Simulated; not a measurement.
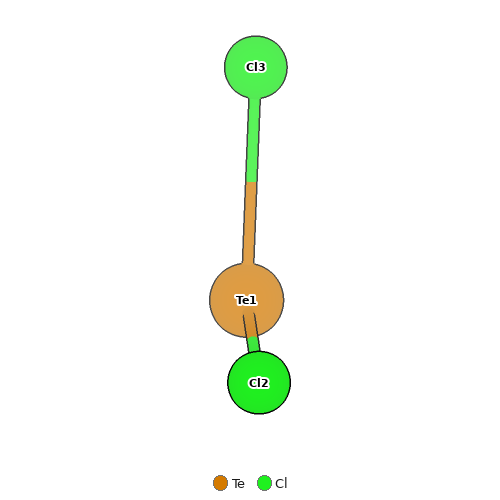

The system is Cl₂Te with the probe H2; the picture shows it without the atoms that are moved over the map. The probe is moved over a plane parallel to the molecule's main plane, 2.50 Å above it. Coordinates scanned: (1) x of the probe's H atom; (2) y of the probe's H atom. Nothing is relaxed (molecule and probe rigid, the probe upright with H nearest the plane). The scan uses a 15 × 13 grid; 104 points were computed and 91 follow by symmetry. Points are written as (first, second). All energies are given in kJ/mol relative to the lowest grid point. Level of theory: RKS PBE-D4/def2-SVPD.

Range: x of the probe's H atom from −3.01 to 3.01 Å; y of the probe's H atom from −2.58 to 2.58 Å.

Q: What landscape does the calculation give?

A: The lowest grid point is at (0.00 Å, 1.72 Å). There is a further well near (−2.58 Å, −0.86 Å) (0.7 kJ/mol above the lowest at that grid point). The highest grid point, (0.00 Å, −1.29 Å), lies 16.0 kJ/mol above the lowest. Fitted over the points near the minimum, the curvatures are about 0.0096 and 0.032 eV/Å² along the soft and the stiff direction.

| y of the probe's H atom ↓, x of the probe's H atom → | −3.01 | −2.58 | −2.15 | −1.72 | −1.29 | −0.86 | −0.43 | 0.00 | 0.43 | 0.86 | 1.29 | 1.72 | 2.15 | 2.58 | 3.01 |
| --- | --- | --- | --- | --- | --- | --- | --- | --- | --- | --- | --- | --- | --- | --- | --- |
| 2.58 | 1.9 | 1.7 | 1.5 | 1.4 | 1.3 | 1.1 | 1.0 | 1.0 | 1.0 | 1.1 | 1.3 | 1.4 | 1.5 | 1.7 | 1.9 |
| 2.15 | 1.6 | 1.5 | 1.4 | 1.2 | 0.9 | 0.6 | 0.4 | 0.3 | 0.4 | 0.6 | 0.9 | 1.2 | 1.4 | 1.5 | 1.6 |
| 1.72 | 1.5 | 1.6 | 1.5 | 1.3 | 0.8 | 0.4 | 0.1 | 0.0 | 0.1 | 0.4 | 0.8 | 1.3 | 1.5 | 1.6 | 1.5 |
| 1.29 | 1.6 | 1.8 | 1.9 | 1.7 | 1.1 | 0.6 | 0.2 | 0.2 | 0.2 | 0.6 | 1.1 | 1.7 | 1.9 | 1.8 | 1.6 |
| 0.86 | 1.7 | 2.0 | 2.3 | 2.1 | 1.7 | 1.3 | 1.2 | 1.2 | 1.2 | 1.3 | 1.7 | 2.1 | 2.3 | 2.0 | 1.7 |
| 0.43 | 1.5 | 1.9 | 2.2 | 2.4 | 2.5 | 2.8 | 3.3 | 3.5 | 3.3 | 2.8 | 2.5 | 2.4 | 2.2 | 1.9 | 1.5 |
| 0.00 | 1.2 | 1.4 | 1.8 | 2.5 | 3.6 | 5.1 | 6.5 | 7.1 | 6.5 | 5.1 | 3.6 | 2.5 | 1.8 | 1.4 | 1.2 |
| −0.43 | 0.9 | 0.9 | 1.4 | 2.6 | 4.8 | 7.7 | 10.3 | 11.4 | 10.3 | 7.7 | 4.8 | 2.6 | 1.4 | 0.9 | 0.9 |
| −0.86 | 0.9 | 0.7 | 1.3 | 2.9 | 5.9 | 9.8 | 13.5 | 15.0 | 13.5 | 9.8 | 5.9 | 2.9 | 1.3 | 0.7 | 0.9 |
| −1.29 | 1.0 | 0.8 | 1.3 | 2.9 | 6.1 | 10.3 | 14.3 | 16.0 | 14.3 | 10.3 | 6.1 | 2.9 | 1.3 | 0.8 | 1.0 |
| −1.72 | 1.3 | 1.1 | 1.4 | 2.7 | 5.3 | 8.9 | 12.3 | 13.7 | 12.3 | 8.9 | 5.3 | 2.7 | 1.4 | 1.1 | 1.3 |
| −2.15 | 1.7 | 1.4 | 1.5 | 2.2 | 3.9 | 6.4 | 8.7 | 9.7 | 8.7 | 6.4 | 3.9 | 2.2 | 1.5 | 1.4 | 1.7 |
| −2.58 | 2.2 | 1.8 | 1.6 | 1.9 | 2.7 | 4.0 | 5.2 | 5.8 | 5.2 | 4.0 | 2.7 | 1.9 | 1.6 | 1.8 | 2.2 |

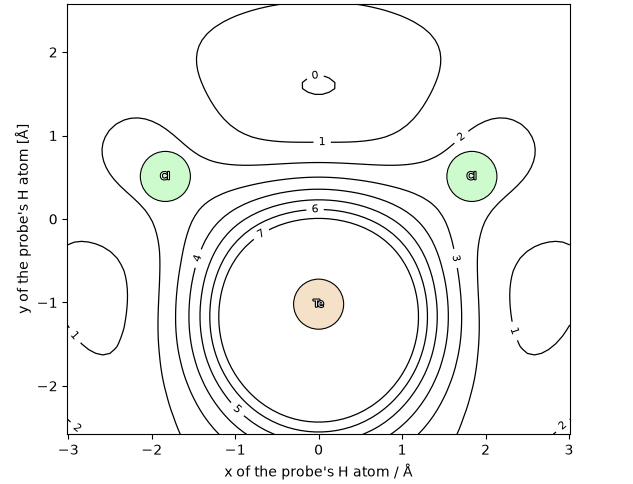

The picture shows contour lines labelled in kJ/mol (none above 7), labelled circles for the molecule's atoms, projected on the plane. Between grid points the surface is interpolated.

The whole map (104 points run) took 5.5 min on 1 thread of Arm Neoverse V2, with other jobs on the host.
